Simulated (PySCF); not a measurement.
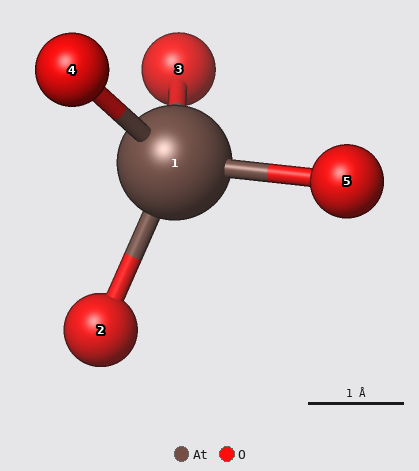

The structure as given in the input (ball-and-stick view, seen at a tilt; atoms are numbered from 1 in the order of the input).

# Frequency calculation of AtO4 (charge −1)

AtO4, charge −1, computed with RKS-based PBE0, At def2-SVPD with ECP60, O def2-SVPD; non-relativistic Hamiltonian with a scalar-relativistic core potential; density fitting (PySCF 2.14.0).

Output:
```
init E= -562.589306939101
  HOMO = -0.155115123889586  LUMO = -0.00119395255488541  gap/eV = 4.18841
cycle= 1 E= -562.589306939091  delta_E= 1.03e-11  |g|= 1.04e-05  |ddm|= 1.23e-05
  HOMO = -0.155117436563715  LUMO = -0.00119600801549424  gap/eV = 4.18842
cycle= 2 E= -562.589306939046  delta_E= 4.49e-11  |g|= 1.84e-05  |ddm|= 2.2e-05
  HOMO = -0.155116207214555  LUMO = -0.00119500279290463  gap/eV = 4.18841
cycle= 3 E= -562.589306939112  delta_E= -6.58e-11  |g|= 1.07e-06  |ddm|= 1.55e-05
  HOMO = -0.155116048037706  LUMO = -0.00119478110928384  gap/eV = 4.18841
Extra cycle  E= -562.58930693911  delta_E= 2.27e-12  |g|= 1.37e-06  |ddm|= 3.25e-06
converged SCF energy = -562.58930693911
```

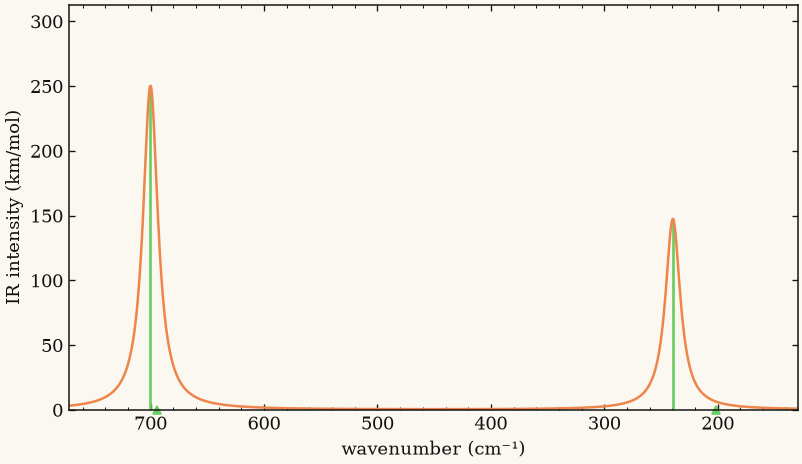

Harmonic infrared spectrum, unscaled: sticks (degenerate modes added up, dark ones marked on the axis) with a Lorentzian envelope of 16 cm⁻¹ full width, scaled to the tallest stick. 9 modes from 201 to 700 cm⁻¹, none imaginary. The strongest line is at 700 cm⁻¹ (250 km/mol). All modes, in cm⁻¹ (km/mol): 201 (0.0), 201 (0.0), 240 (49), 240 (49), 240 (49), 694 (0.0), 700 (83), 700 (83), 700 (83).

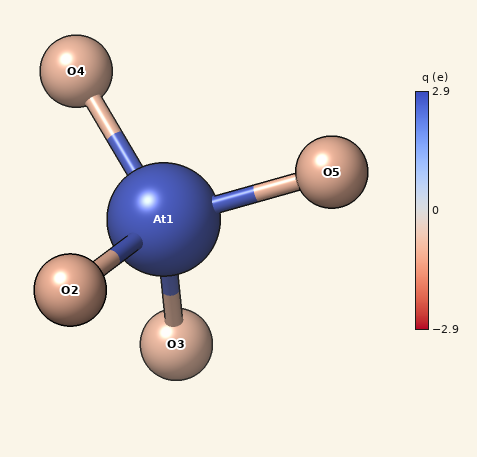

Mulliken charges, as the colour of each atom (ball-and-stick view, seen at a tilt; atoms are numbered from 1 in the order of the input). By element: At +2.75 and O −0.94 e.

The run was set up as follows.

Input file:
```python
from pyscf import gto, scf, dft
mol = gto.M(atom='''
At    -0.000000    -0.000000     0.000000
O      1.124660     1.124660    -1.124660
O     -1.124660    -1.124660    -1.124660
O      1.124660    -1.124660     1.124660
O     -1.124660     1.124660     1.124660''',
    basis={'At': 'def2-SVPD', 'O': 'def2-SVPD'},
    ecp={'At': 'def2-SVPD'},
    charge=-1, spin=0)
mf = dft.RKS(mol, xc='PBE0')
mf.grids.atom_grid = (75, 302)
aux = {'At': 'def2-universal-JKFIT', 'O': 'def2-universal-JKFIT'}
mf = mf.density_fit(auxbasis=aux)
mf.conv_tol = 1e-09
mf.diis_space = 10
mf.max_cycle = 60
mf.verbose = 4
mf.kernel()
```

The script is an equivalent of the set-up of the self-consistent field. The run itself was carried out by a driver, which started from the orbitals of the step before it where there was one and computed the further properties.

Run as:
```bash
OMP_NUM_THREADS=4 python axn.py task.json out
```

Results in brief:

```csv
quantity,value
outcome,converged
total energy,−562.589307 hartree
HOMO,−4.22 eV
LUMO,−0.03 eV
zero-point energy,0.008920 hartree
"wavenumbers, lowest and highest",201 and 700 cm⁻¹
hardware,"4 threads of Arm Neoverse V2, 24 GiB of memory available, shared host"
wall time,23 s (CPU time 73 s)
peak memory,1.6 GiB
```
